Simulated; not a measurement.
# Calculations on GaH$_{2}$Cl$_{2}$F

**1. Relaxation**

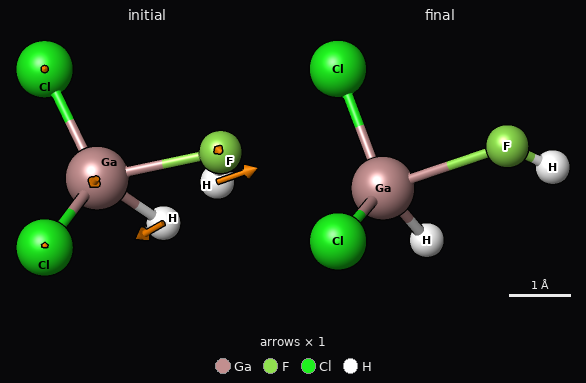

The structure of GaH$_{2}$Cl$_{2}$F (started from a transition state, displaced along its imaginary mode) before (left) and after (right) a relaxation, at one scale. The orange arrows give the displacements, at their true length.

Style: ball-and-stick. Shown from a free direction.

Level of theory: RKS PBE0-D4/def2-TZVP. Settings: force threshold 0.005 eV/Å; at most 200 steps.

What changed between the two?

Answer. The energy falls by 139.2 kJ/mol in 10 geometry steps. The largest force component goes from 12 to 0.001 eV/Å. The atom that moves furthest after the best rigid fit is an H atom (0.80 Å). By element the largest moves are H 0.80 Å, Ga 0.29 Å, F 0.19 Å, Cl 0.10 Å. Among the contacts that change: F–Ga 2.140 → 2.324 Å, F–H 0.788 → 0.926 Å, Ga–H 1.613 → 1.552 Å, Cl–Ga 2.122 → 2.138 Å. Bond angles that change, for instance: Cl–Ga–Cl 123.3° → 115.5°, Cl–Ga–H 117.1° → 121.4°.

**2. Relaxation**

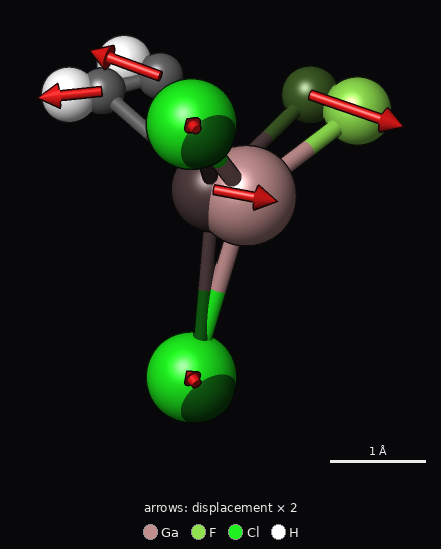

A relaxation of GaH$_{2}$Cl$_{2}$F (started from a transition state, displaced along its imaginary mode). The starting structure is drawn faded, the final one solid; red arrows show the displacements, 2 times their true length. The two geometries are superimposed by the best rigid fit.

A ball-and-stick model, seen from a free direction.

Computed with RKS PBE0-D4/def2-TZVP. (force threshold 0.005 eV/Å; at most 200 steps)

Question: What did the optimiser do to the structure, and how much energy did it gain?

Answer: After 9 geometry steps the energy has fallen by 86.3 kJ/mol. The largest force component goes from 4.1 to 0.0014 eV/Å. The atom that moves furthest after the best rigid fit is the F atom (0.55 Å). By element the largest moves are F 0.55 Å, H 0.43 Å, Ga 0.35 Å, Cl 0.11 Å. Among the contacts that change: Ga–H 1.810 → 2.385 Å, Ga–H 1.899 → 2.412 Å, H–H 0.654 → 0.754 Å, F–Ga 1.761 → 1.738 Å. Bonds break, among them: Ga–H (1.81 → 2.39 Å). Among the angles between lasting bonds that change: F–Ga–Cl 116.1° → 118.4°. The run took 49 s on 4 threads of Intel Xeon @ 2.50GHz, with other jobs on the host.

**3. Reaction**

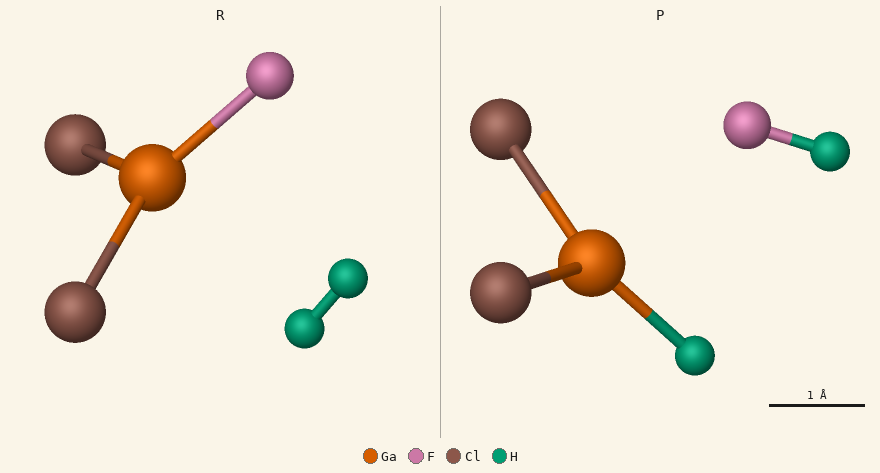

Reactant (R) and product (P) of one elementary step of GaH2Cl2F. Style: ball-and-stick. Shown from a free direction.

Stationary points at PBE0-D4/def2-TZVP, single-point energies with CCSD(T)/CBS (def2-TZVPP where no basis is named). The energies are electronic, without zero-point or thermal terms, and both ends are the relaxed geometries reached downhill from the saddle, with any fragments still in contact. CCSD(T)/CBS stands for a frozen-core estimate: MP2 correlation extrapolated from def2-TZVPP and def2-QZVPP, CCSD(T) minus MP2 from the smaller set.

### What is the transition state like, and how high is the barrier?

Counted by bonded pieces, R holds GaCl₂F + H₂ and P holds GaHCl₂ + HF. From R over the saddle to P, bonds form: Ga–H (2.41 → 1.75 → 1.55 Å), F–H (2.56 → 1.20 → 0.93 Å). Bonds break: F–Ga (1.74 → 1.95 → 2.32 Å), H–H (0.75 → 1.03 → 2.83 Å). The saddle has one imaginary mode, 1104i cm⁻¹. The end P keeps a soft imaginary mode of 114i cm⁻¹, so it isn't quite a minimum. With CCSD(T)/CBS the barrier is 26.7 kcal/mol from R and 19.7 kcal/mol from P, and P lies 6.9 kcal/mol above R.

The saddle point in the same view, with dashed sticks for the bonds that form or break:

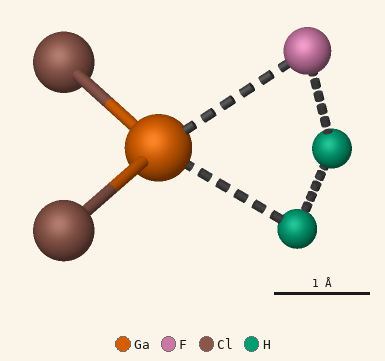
